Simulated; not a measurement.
## Yb$_{8}$MnRh$_{15}$: geometry relaxation (part 1 of 2)

System: Yb$_{8}$MnRh$_{15}$ (defect cell, 24 atoms in the cell).
Method: DFT PBE, scalar-relativistic, plane waves, PAW, spin-polarised.

The run did not end well. It belongs to a series of runs on one base structure; here: Mn_Rh, charge +0, atoms relaxed at the host's cell. Figures and captions count atoms from 1; the log counts them from 0 in places.

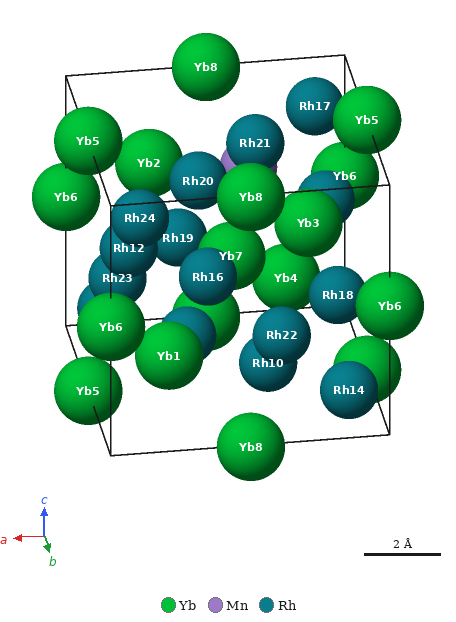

Figure 1. The structure as given in the input (spheres-only view of the cell of the calculation, seen at an oblique angle; atoms are numbered from 1 in the order of the input). An atom can appear more than once, as a periodic image.

## Input
```yaml
crystal:
  lattice:
    - [0.0, 0.0, -7.524086883]
    - [0.0, 7.524086883, 0.0]
    - [7.524086883, 0.0, 0.0]
  atoms:
    - { symbol: Yb, position: [0.75, 0.75, 0.25] }
    - { symbol: Yb, position: [0.7397660713, 0.2426136987, 0.7557235823] }
    - { symbol: Yb, position: [0.2515416042, 0.7564534755, 0.7429511758] }
    - { symbol: Yb, position: [0.2498109438, 0.2498543528, 0.2593507408] }
    - { symbol: Yb, position: [0.0, 0.5, 0.0] }
    - { symbol: Yb, position: [-0.0026821307, -0.0098444375, 0.5105992423] }
    - { symbol: Yb, position: [0.4864379965, 0.4999955831, 0.4967154792] }
    - { symbol: Yb, position: [0.4981452971, 0.0055058371, -0.0035920733] }
    - { symbol: Mn, position: [0.3637434522, 0.1172236338, 0.6434749962], spin: 4.0 }
    - { symbol: Rh, position: [0.375, 0.625, 0.125] }
    - { symbol: Rh, position: [0.875, 0.125, 0.125] }
    - { symbol: Rh, position: [0.875, 0.625, 0.625] }
    - { symbol: Rh, position: [0.128254262, 0.3748785439, 0.6278388649] }
    - { symbol: Rh, position: [0.125, 0.875, 0.125] }
    - { symbol: Rh, position: [0.625, 0.375, 0.125] }
    - { symbol: Rh, position: [0.6300499492, 0.8674131635, 0.6172308242] }
    - { symbol: Rh, position: [0.1284116038, 0.1345596929, 0.875462505] }
    - { symbol: Rh, position: [0.125, 0.625, 0.375] }
    - { symbol: Rh, position: [0.6157763188, 0.1194247401, 0.3832208054] }
    - { symbol: Rh, position: [0.625, 0.625, 0.875] }
    - { symbol: Rh, position: [0.3811028264, 0.3762599633, 0.8746976481] }
    - { symbol: Rh, position: [0.36729747, 0.8800901054, 0.366433158] }
    - { symbol: Rh, position: [0.875, 0.375, 0.375] }
    - { symbol: Rh, position: [0.875, 0.875, 0.875] }
basis:
  ecutwfc: 420
  xc_grid: 2
kpoints:
  mp_grid: { grid: [3, 3, 3], shift: [0.0, 0.0, 0.0] }
hamiltonian:
  xc: pbe
scf:
  occupations: { method: gaussian, width: 0.05 }
  lower_state_search: "off"
output:
  forces: true
  stress: false
  eigenvalues: true
  populations: true
  write_density: true
  write_potential: true
  elf: true
  volumetric_format: npy
magnetization:
  spin_polarized: true
relax:
  adjacent_minimum: "off"
  f_tol: 0.03
  max_steps: 40
```

Launched with:
```bash
dft run input.yaml --threads 8 --pin off --max-ram 14336MiB --backend cpu --events-out ev --progress --plain --runs-dir out
```

## Output
```
Yb: projections on atomic orbitals take those of the free atom [Kr 4d10] 4f14 5s2 5p6 5d0 6s2, of charge +0.00 (hamiltonian.pseudopotentials.projection_atoms); the dataset's partial waves leave at most 1.5e-4 of an orbital's norm unspanned inside its sphere
Engine: dft, aarch64-unknown-linux-gnu
Pseudopotentials: kind: paw
Pseudopotential: Yb, paw, valence charge 24, recommended cutoff 420 eV (normal), Yb.paw
Pseudopotential: Mn, paw, valence charge 15, recommended cutoff 420 eV (normal), Mn.paw
Pseudopotential: Rh, paw, valence charge 17, recommended cutoff 420 eV (normal), Rh.paw
Functional definition: PBE
  parameter kappa = 0.804
  parameter beta = 0.06672455060314922
  exchange = pbe_x(kappa = kappa, mu = beta*pi^2/3)
  correlation = pbe_c(beta = beta)
Crystal: 24 atoms, lattice volume = 425.953 Å³
Basis set: ecut = 420 eV, 8385 PW (Γ), exchange–correlation on 108×108×108 points (8 copies of the dense FFT grid, shifted against one another)
Bands: 280, of which v1, the nominal top of the filled ones, is band 231 counted from 1 (230 counted from 0)
Symmetry: 1 space group operations
Space group: P1 (ITA 1), of the structure as read, at distance tolerance 7.5e-5 Å
Magnetic group: BNS 1.1 (UNI 1), of the structure as read, at distance tolerance 7.5e-5 Å
k-points: 14 of 27 (time reversal used)
Non-local potential: Yb, projectors of the file, l = 0: 3, l = 1: 2, l = 2: 2, l = 3: 3
Non-local potential: Mn, projectors of the file, l = 0: 3, l = 1: 2, l = 2: 3, l = 3: 1
Non-local potential: Rh, projectors of the file, l = 0: 3, l = 1: 2, l = 2: 2, l = 3: 1
PAW form: soft (Blöchl's): semilocal exchange-correlation on the pseudo side does not see the compensation charge
PAW one-centre angular grid: Yb, 590 points (default); XC on 64 Gauss nodes
PAW one-centre angular grid: Mn, 590 points (default); XC on 64 Gauss nodes
PAW one-centre angular grid: Rh, 590 points (default); XC on 64 Gauss nodes
Initial density: superposition of atomic densities (chi_scale 0.1, normalization cell, long waves kept (reshape's long-wave potential 0.13 eV rms))
Starting moments: Σ|m| = 4 μB on 1 of 24 sites
Initial wavefunctions: pseudopotential atomic-orbital guess
Functional: x = pbe(κ = 0.804, μ = 0.2195149727645171), c = pbe(β = 0.06672455060314922)
SCF iter   1: F=—  HF=-210360.869222 eV  |F-HF|=—  |Δ(HF+E_count)|=         —  Δρ=3.55e-1 (↑3.20e-1 ↓3.55e-1)  dr2=2.49e3  dr2_m=1.47e1  M=0.241 μB ∫|m|=0.432 μB  β_m=0.30  ethr=3.10e-3  ⟨swp⟩=5.7  Hψ=32601  notcnv=0  defer=84
preconditioner: auto → Kerker (q_TF=auto, 2.765 Å⁻¹)  [metal: Δε(μ)=0.002 eV  Ē_g=7.779 eV  σ=0.050 eV  W_gap=0.02  n_scr=146 (ndim 8)  ℏωp=32.1 eV  f_vac=0.000  D(μ)=132.06/eV (n_scr^D=2968)]
spin=Collinear: Kerker preconditioning applied to the charge; magnetization (m = ρ↑ − ρ↓) channel mixes plain (no charge-response kernel on spin).
SCF iter   2: F=—  HF=-210633.504295 eV  |F-HF|=—  |Δ(HF+E_count)|=    2.73e2  Δρ=3.32e-1 (↑3.32e-1 ↓3.07e-1)  dr2=2.37e3  dr2_m=3.15e0  M=2.092 μB ∫|m|=4.137 μB  β_m=0.30  ethr=3.10e-3  ⟨swp⟩=8.1  Hψ=32707  notcnv=0  defer=887
SCF iter   3: F=—  HF=-210496.844553 eV  |F-HF|=—  |Δ(HF+E_count)|=    1.37e2  Δρ=1.40e-1 (↑1.40e-1 ↓1.34e-1)  dr2=3.14e2  dr2_m=7.28e-1  M=2.850 μB ∫|m|=4.211 μB  β_m=0.30  ethr=3.10e-3  ⟨swp⟩=9.1  Hψ=29092  notcnv=0  defer=845
SCF iter   4: F=—  HF=-210368.422169 eV  |F-HF|=—  |Δ(HF+E_count)|=    1.28e2  Δρ=3.16e-1 (↑3.16e-1 ↓3.14e-1)  dr2=2.00e3  dr2_m=7.97e-1  M=2.549 μB ∫|m|=3.709 μB  β_m=0.30  ethr=3.10e-3  ⟨swp⟩=6.2  Hψ=25599  notcnv=0  defer=965
SCF iter   5: F=—  HF=-210363.148304 eV  |F-HF|=—  |Δ(HF+E_count)|=    5.27e0  Δρ=1.40e-1 (↑1.40e-1 ↓1.33e-1)  dr2=3.28e2  dr2_m=5.11e-1  M=2.581 μB ∫|m|=4.303 μB  β_m=0.30  ethr=3.10e-3  ⟨swp⟩=5.1  Hψ=21336  notcnv=0  defer=943
SCF iter   6: F=—  HF=-210350.814972 eV  |F-HF|=—  |Δ(HF+E_count)|=    1.23e1  Δρ=9.04e-2 (↑9.04e-2 ↓8.67e-2)  dr2=1.15e2  dr2_m=2.30e-1  M=3.532 μB ∫|m|=4.505 μB  β_m=0.30  ethr=3.10e-3  ⟨swp⟩=4.1  Hψ=21233  notcnv=0  defer=988
SCF iter   7: F=—  HF=-210423.181801 eV  |F-HF|=—  |Δ(HF+E_count)|=    7.24e1  Δρ=4.69e-1 (↑4.63e-1 ↓4.69e-1)  dr2=4.42e3  dr2_m=4.34e0  M=1.241 μB ∫|m|=2.053 μB  β_m=0.30  ethr=3.10e-3  ⟨swp⟩=10.9  Hψ=26641  notcnv=0  defer=1164
SCF iter   8: F=—  HF=-210372.578752 eV  |F-HF|=—  |Δ(HF+E_count)|=    5.06e1  Δρ=3.69e-1 (↑3.69e-1 ↓3.69e-1)  dr2=2.76e3  dr2_m=1.43e0  M=1.613 μB ∫|m|=3.112 μB  β_m=0.30  ethr=3.10e-3  ⟨swp⟩=5.4  Hψ=15932  notcnv=0  defer=1083
SCF iter   9: F=—  HF=-210346.077763 eV  |F-HF|=—  |Δ(HF+E_count)|=    2.65e1  Δρ=3.81e-1 (↑3.81e-1 ↓3.60e-1)  dr2=2.85e3  dr2_m=2.16e0  M=1.416 μB ∫|m|=4.477 μB  β_m=0.30  ethr=3.10e-3  ⟨swp⟩=8.4  Hψ=27328  notcnv=0  defer=910
SCF iter  10: F=—  HF=-210321.733462 eV  |F-HF|=—  |Δ(HF+E_count)|=    2.43e1  Δρ=1.47e-1 (↑1.27e-1 ↓1.47e-1)  dr2=3.77e2  dr2_m=8.48e-1  M=3.378 μB ∫|m|=4.718 μB  β_m=0.30  ethr=3.10e-3  ⟨swp⟩=4.8  Hψ=20271  notcnv=0  defer=939
SCF iter  11: F=—  HF=-210380.443060 eV  |F-HF|=—  |Δ(HF+E_count)|=    5.87e1  Δρ=4.62e-1 (↑4.58e-1 ↓4.62e-1)  dr2=4.32e3  dr2_m=3.60e0  M=0.980 μB ∫|m|=2.060 μB  β_m=0.30  ethr=3.10e-3  ⟨swp⟩=8.2  Hψ=19352  notcnv=0  defer=1121
SCF iter  12: F=—  HF=-210453.893495 eV  |F-HF|=—  |Δ(HF+E_count)|=    7.35e1  Δρ=4.67e-1 (↑4.66e-1 ↓4.67e-1)  dr2=4.62e3  dr2_m=2.90e-1  M=2.767 μB ∫|m|=3.821 μB  β_m=0.30  ethr=3.10e-3  ⟨swp⟩=9.9  Hψ=27409  notcnv=0  defer=1191
SCF iter  13: F=—  HF=-210348.355329 eV  |F-HF|=—  |Δ(HF+E_count)|=    1.06e2  Δρ=3.24e-1 (↑3.24e-1 ↓3.24e-1)  dr2=2.14e3  dr2_m=1.93e-1  M=2.211 μB ∫|m|=3.614 μB  β_m=0.30  ethr=3.10e-3  ⟨swp⟩=6.9  Hψ=24780  notcnv=0  defer=1109
SCF iter  14: F=—  HF=-210349.596023 eV  |F-HF|=—  |Δ(HF+E_count)|=    1.24e0  Δρ=8.86e-2 (↑8.86e-2 ↓8.84e-2)  dr2=1.27e2  dr2_m=1.02e-1  M=3.400 μB ∫|m|=4.332 μB  β_m=0.30  ethr=3.10e-3  ⟨swp⟩=4.2  Hψ=19835  notcnv=0  defer=1085
SCF iter  15: F=—  HF=-210333.133289 eV  |F-HF|=—  |Δ(HF+E_count)|=    1.65e1  Δρ=7.49e-2 (↑7.44e-2 ↓7.49e-2)  dr2=9.18e1  dr2_m=1.00e-1  M=3.638 μB ∫|m|=4.515 μB  β_m=0.30  ethr=3.10e-3  ⟨swp⟩=3.1  Hψ=15562  notcnv=0  defer=1096
SCF iter  16: F=—  HF=-210322.485822 eV  |F-HF|=—  |Δ(HF+E_count)|=    1.06e1  Δρ=4.94e-2 (↑4.86e-2 ↓4.94e-2)  dr2=4.31e1  dr2_m=1.22e-1  M=3.927 μB ∫|m|=4.648 μB  β_m=0.30  ethr=3.10e-3  ⟨swp⟩=3.8  Hψ=15572  notcnv=0  defer=1082
SCF iter  17: F=—  HF=-210320.293977 eV  |F-HF|=—  |Δ(HF+E_count)|=    2.19e0  Δρ=1.07e-1 (↑1.01e-1 ↓1.07e-1)  dr2=2.18e2  dr2_m=1.16e-1  M=3.753 μB ∫|m|=4.557 μB  β_m=0.30  ethr=3.10e-3  ⟨swp⟩=2.9  Hψ=11243  notcnv=0  defer=1114
SCF iter  18: F=—  HF=-210350.436007 eV  |F-HF|=—  |Δ(HF+E_count)|=    3.01e1  Δρ=3.32e-1 (↑3.31e-1 ↓3.32e-1)  dr2=2.23e3  dr2_m=4.09e-1  M=2.852 μB ∫|m|=3.539 μB  β_m=0.30  ethr=3.10e-3  ⟨swp⟩=7.2  Hψ=17786  notcnv=0  defer=1080
SCF iter  19: F=—  HF=-210338.658303 eV  |F-HF|=—  |Δ(HF+E_count)|=    1.18e1  Δρ=3.77e-1 (↑3.71e-1 ↓3.77e-1)  dr2=2.80e3  dr2_m=7.84e-1  M=2.681 μB ∫|m|=3.866 μB  β_m=0.30  ethr=3.10e-3  ⟨swp⟩=5.8  Hψ=16057  notcnv=0  defer=949
SCF iter  20: F=—  HF=-210324.824579 eV  |F-HF|=—  |Δ(HF+E_count)|=    1.38e1  Δρ=3.19e-1 (↑3.19e-1 ↓3.17e-1)  dr2=2.07e3  dr2_m=2.52e-2  M=3.310 μB ∫|m|=4.177 μB  β_m=0.30  ethr=3.10e-3  ⟨swp⟩=3.0  Hψ=11703  notcnv=0  defer=935
SCF iter  21: F=—  HF=-210332.342339 eV  |F-HF|=—  |Δ(HF+E_count)|=    7.52e0  Δρ=6.15e-2 (↑5.71e-2 ↓6.15e-2)  dr2=6.02e1  dr2_m=9.90e-2  M=3.955 μB ∫|m|=4.568 μB  β_m=0.30  ethr=3.10e-3  ⟨swp⟩=3.9  Hψ=20738  notcnv=0  defer=1094
SCF iter  22: F=—  HF=-210321.058269 eV  |F-HF|=—  |Δ(HF+E_count)|=    1.13e1  Δρ=2.01e-1 (↑1.93e-1 ↓2.01e-1)  dr2=7.89e2  dr2_m=8.10e-2  M=2.973 μB ∫|m|=4.216 μB  β_m=0.30  ethr=3.10e-3  ⟨swp⟩=6.3  Hψ=22343  notcnv=0  defer=1043
SCF iter  23: F=—  HF=-210322.184270 eV  |F-HF|=—  |Δ(HF+E_count)|=    1.13e0  Δρ=4.91e-2 (↑4.58e-2 ↓4.91e-2)  dr2=4.17e1  dr2_m=1.07e-1  M=4.021 μB ∫|m|=4.670 μB  β_m=0.30  ethr=3.10e-3  ⟨swp⟩=5.0  Hψ=19053  notcnv=0  defer=1005
SCF iter  24: F=—  HF=-210319.192111 eV  |F-HF|=—  |Δ(HF+E_count)|=    2.99e0  Δρ=4.75e-2 (↑4.53e-2 ↓4.75e-2)  dr2=3.97e1  dr2_m=6.68e-2  M=4.181 μB ∫|m|=4.751 μB  β_m=0.30  ethr=3.10e-3  ⟨swp⟩=3.0  Hψ=8837  notcnv=0  defer=1005
SCF iter  25: F=—  HF=-210318.132550 eV  |F-HF|=—  |Δ(HF+E_count)|=    1.06e0  Δρ=3.81e-2 (↑3.65e-2 ↓3.81e-2)  dr2=2.75e1  dr2_m=6.46e-2  M=4.291 μB ∫|m|=4.875 μB  β_m=0.30  ethr=3.10e-3  ⟨swp⟩=2.0  Hψ=11569  notcnv=0  defer=1080
SCF iter  26: F=—  HF=-210322.880442 eV  |F-HF|=—  |Δ(HF+E_count)|=    4.75e0  Δρ=2.90e-1 (↑2.90e-1 ↓2.90e-1)  dr2=1.69e3  dr2_m=1.59e-1  M=3.224 μB ∫|m|=4.077 μB  β_m=0.30  ethr=3.10e-3  ⟨swp⟩=6.1  Hψ=16035  notcnv=0  defer=1213
SCF iter  27: F=—  HF=-210321.895878 eV  |F-HF|=—  |Δ(HF+E_count)|=   9.85e-1  Δρ=3.04e-1 (↑3.03e-1 ↓3.04e-1)  dr2=1.88e3  dr2_m=6.83e-2  M=3.144 μB ∫|m|=4.047 μB  β_m=0.30  ethr=3.10e-3  ⟨swp⟩=4.2  Hψ=12808  notcnv=0  defer=953
SCF iter  28: F=—  HF=-210323.245918 eV  |F-HF|=—  |Δ(HF+E_count)|=    1.35e0  Δρ=3.05e-1 (↑3.05e-1 ↓3.04e-1)  dr2=1.90e3  dr2_m=1.43e-1  M=3.231 μB ∫|m|=4.114 μB  β_m=0.30  ethr=3.10e-3  ⟨swp⟩=5.0  Hψ=11676  notcnv=0  defer=953
SCF iter  29: F=—  HF=-210323.592085 eV  |F-HF|=—  |Δ(HF+E_count)|=   3.46e-1  Δρ=3.15e-1 (↑3.15e-1 ↓3.14e-1)  dr2=2.01e3  dr2_m=1.48e-1  M=3.070 μB ∫|m|=4.203 μB  β_m=0.30  ethr=3.10e-3  ⟨swp⟩=6.0  Hψ=12734  notcnv=0  defer=1105
SCF iter  30: F=—  HF=-210320.330397 eV  |F-HF|=—  |Δ(HF+E_count)|=    3.26e0  Δρ=2.36e-1 (↑1.15e-1 ↓2.36e-1)  dr2=6.22e2  dr2_m=1.49e1  M=5.736 μB ∫|m|=6.837 μB  β_m=0.30  ethr=3.10e-3  ⟨swp⟩=3.1  Hψ=15425  notcnv=0  defer=934
Mixer restart at iter 30: flushing history
spin-set hold was let go at iteration 30 (at or past its limit, not by a criterion on the site moments or on the charge that they waited for): the magnetisation degrees of freedom join the quasi-Newton model from the next iteration; the mixer history was flushed
SCF iter  31: F=—  HF=-210423.199890 eV  |F-HF|=—  |Δ(HF+E_count)|=    1.03e2  Δρ=3.32e-1 (↑3.32e-1 ↓3.29e-1)  dr2=2.25e3  dr2_m=1.82e0  M=2.838 μB ∫|m|=4.792 μB  β_m=0.16  ethr=3.10e-3  ⟨swp⟩=6.9  Hψ=29217  notcnv=0  defer=878  recentre
SCF iter  32: F=—  HF=-210354.645869 eV  |F-HF|=—  |Δ(HF+E_count)|=    6.86e1  Δρ=7.68e-2 (↑6.41e-2 ↓7.68e-2)  dr2=8.39e1  dr2_m=5.96e-1  M=3.980 μB ∫|m|=4.628 μB  β_m=0.16  ethr=3.10e-3  ⟨swp⟩=7.8  Hψ=25937  notcnv=0  defer=855
SCF iter  33: F=—  HF=-210334.839627 eV  |F-HF|=—  |Δ(HF+E_count)|=    1.98e1  Δρ=6.39e-2 (↑4.93e-2 ↓6.39e-2)  dr2=5.24e1  dr2_m=6.00e-1  M=4.329 μB ∫|m|=4.890 μB  β_m=0.43  ethr=3.10e-3  ⟨swp⟩=5.0  Hψ=19745  notcnv=0  defer=1104
SCF iter  34: F=—  HF=-210326.327586 eV  |F-HF|=—  |Δ(HF+E_count)|=    8.51e0  Δρ=5.76e-2 (↑4.05e-2 ↓5.76e-2)  dr2=4.00e1  dr2_m=6.01e-1  M=4.414 μB ∫|m|=4.958 μB  β_m=0.33  ethr=3.10e-3  ⟨swp⟩=4.0  Hψ=21842  notcnv=0  defer=1078
SCF iter  35: F=—  HF=-210320.051155 eV  |F-HF|=—  |Δ(HF+E_count)|=    6.28e0  Δρ=4.85e-2 (↑3.20e-2 ↓4.85e-2)  dr2=2.86e1  dr2_m=5.03e-1  M=4.587 μB ∫|m|=5.092 μB  β_m=0.34  ethr=3.10e-3  ⟨swp⟩=3.0  Hψ=17448  notcnv=0  defer=1087
SCF iter  36: F=—  HF=-210318.836794 eV  |F-HF|=—  |Δ(HF+E_count)|=    1.21e0  Δρ=1.03e-1 (↑6.65e-2 ↓1.03e-1)  dr2=1.41e2  dr2_m=1.46e0  M=4.919 μB ∫|m|=5.516 μB  β_m=0.24  ethr=3.10e-3  ⟨swp⟩=2.8  Hψ=12449  notcnv=0  defer=1088  recentre
SCF iter  37: F=—  HF=-210318.734821 eV  |F-HF|=—  |Δ(HF+E_count)|=   1.02e-1  Δρ=8.26e-2 (↑7.64e-2 ↓8.26e-2)  dr2=1.24e2  dr2_m=3.88e-1  M=4.187 μB ∫|m|=4.851 μB  β_m=0.14  ethr=3.10e-3  ⟨swp⟩=2.2  Hψ=10398  notcnv=0  defer=1077
SCF iter  38: F=—  HF=-210320.722029 eV  |F-HF|=—  |Δ(HF+E_count)|=    1.99e0  Δρ=2.01e-1 (↑1.76e-1 ↓2.01e-1)  dr2=7.27e2  dr2_m=7.97e-1  M=3.533 μB ∫|m|=4.721 μB  β_m=0.10  ethr=3.10e-3  ⟨swp⟩=3.9  Hψ=10648  notcnv=0  defer=1073  recentre
SCF iter  39: F=—  HF=-210319.297195 eV  |F-HF|=—  |Δ(HF+E_count)|=    1.42e0  Δρ=1.25e-1 (↑1.05e-1 ↓1.25e-1)  dr2=2.53e2  dr2_m=3.16e0  M=3.654 μB ∫|m|=5.930 μB  β_m=0.06  ethr=3.10e-3  ⟨swp⟩=3.2  Hψ=9722  notcnv=0  defer=1003
SCF iter  40: F=—  HF=-210318.817219 eV  |F-HF|=—  |Δ(HF+E_count)|=   4.80e-1  Δρ=7.33e-2 (↑3.90e-2 ↓7.33e-2)  dr2=6.04e1  dr2_m=1.55e0  M=5.347 μB ∫|m|=5.844 μB  β_m=0.02  ethr=3.10e-3  ⟨swp⟩=2.5  Hψ=10367  notcnv=0  defer=1001
SCF iter  41: F=—  HF=-210318.297472 eV  |F-HF|=—  |Δ(HF+E_count)|=   5.20e-1  Δρ=1.30e-1 (↑1.30e-1 ↓1.07e-1)  dr2=2.79e2  dr2_m=1.05e0  M=2.723 μB ∫|m|=5.126 μB  β_m=0.05  ethr=3.10e-3  ⟨swp⟩=2.9  Hψ=9913  notcnv=0  defer=1056  recentre
SCF iter  42: F=—  HF=-210318.218584 eV  |F-HF|=—  |Δ(HF+E_count)|=   7.89e-2  Δρ=1.24e-1 (↑3.57e-2 ↓1.24e-1)  dr2=1.21e2  dr2_m=8.89e0  M=6.501 μB ∫|m|=7.133 μB  β_m=0.07  ethr=3.10e-3  ⟨swp⟩=2.3  Hψ=10239  notcnv=0  defer=1063
SCF iter  43: F=—  HF=-210318.261071 eV  |F-HF|=—  |Δ(HF+E_count)|=   4.25e-2  Δρ=1.77e-1 (↑2.86e-2 ↓1.77e-1)  dr2=1.91e2  dr2_m=2.62e1  M=7.853 μB ∫|m|=8.488 μB  β_m=0.22  ethr=3.10e-3  ⟨swp⟩=1.6  Hψ=8825  notcnv=0  defer=1017
SCF iter  44: F=—  HF=-210318.463229 eV  |F-HF|=—  |Δ(HF+E_count)|=   2.02e-1  Δρ=2.23e-1 (↑1.31e-1 ↓2.23e-1)  dr2=6.38e2  dr2_m=8.71e0  M=5.279 μB ∫|m|=6.375 μB  β_m=0.14  ethr=3.10e-3  ⟨swp⟩=5.3  Hψ=11856  notcnv=0  defer=1031  recentre
SCF iter  45: F=—  HF=-210317.645569 eV  |F-HF|=—  |Δ(HF+E_count)|=   8.18e-1  Δρ=1.08e-1 (↑4.26e-2 ↓1.08e-1)  dr2=1.14e2  dr2_m=4.77e0  M=6.132 μB ∫|m|=6.849 μB  β_m=0.10  ethr=3.10e-3  ⟨swp⟩=2.3  Hψ=13804  notcnv=0  defer=1012
SCF iter  46: F=—  HF=-210317.042657 eV  |F-HF|=—  |Δ(HF+E_count)|=   6.03e-1  Δρ=1.04e-1 (↑2.40e-2 ↓1.04e-1)  dr2=6.86e1  dr2_m=9.08e0  M=7.258 μB ∫|m|=7.747 μB  β_m=0.20  ethr=3.10e-3  ⟨swp⟩=2.0  Hψ=8903  notcnv=0  defer=1018
SCF iter  47: F=—  HF=-210317.125749 eV  |F-HF|=—  |Δ(HF+E_count)|=   8.31e-2  Δρ=1.38e-1 (↑1.08e-1 ↓1.38e-1)  dr2=3.06e2  dr2_m=1.27e0  M=4.189 μB ∫|m|=5.255 μB  β_m=0.22  ethr=3.10e-3  ⟨swp⟩=3.9  Hψ=10366  notcnv=0  defer=1069  recentre
SCF iter  48: F=—  HF=-210316.266583 eV  |F-HF|=—  |Δ(HF+E_count)|=   8.59e-1  Δρ=3.48e-2 (↑2.04e-2 ↓3.48e-2)  dr2=1.33e1  dr2_m=4.12e-1  M=5.960 μB ∫|m|=6.483 μB  β_m=0.09  ethr=3.10e-3  ⟨swp⟩=2.3  Hψ=10026  notcnv=0  defer=1061
SCF iter  49: F=—  HF=-210315.742526 eV  |F-HF|=—  |Δ(HF+E_count)|=   5.24e-1  Δρ=8.56e-2 (↑1.84e-2 ↓8.56e-2)  dr2=4.73e1  dr2_m=5.69e0  M=7.211 μB ∫|m|=7.746 μB  β_m=0.19  ethr=2.89e-3  ⟨swp⟩=2.0  Hψ=9456  notcnv=0  defer=1058  recentre
SCF iter  50: F=—  HF=-210315.957373 eV  |F-HF|=—  |Δ(HF+E_count)|=   2.15e-1  Δρ=3.30e-2 (↑1.98e-2 ↓3.30e-2)  dr2=1.32e1  dr2_m=3.56e-1  M=5.141 μB ∫|m|=5.663 μB  β_m=0.15  ethr=2.89e-3  ⟨swp⟩=2.0  Hψ=8599  notcnv=0  defer=1068
```

Run time: the PBE relaxation behind this (24 atoms in its input) lasted 14 min of wall time on 8 threads of Arm Neoverse V1, with a peak memory of 5.7 GiB. The machine was shared with other jobs. The program was a development build.
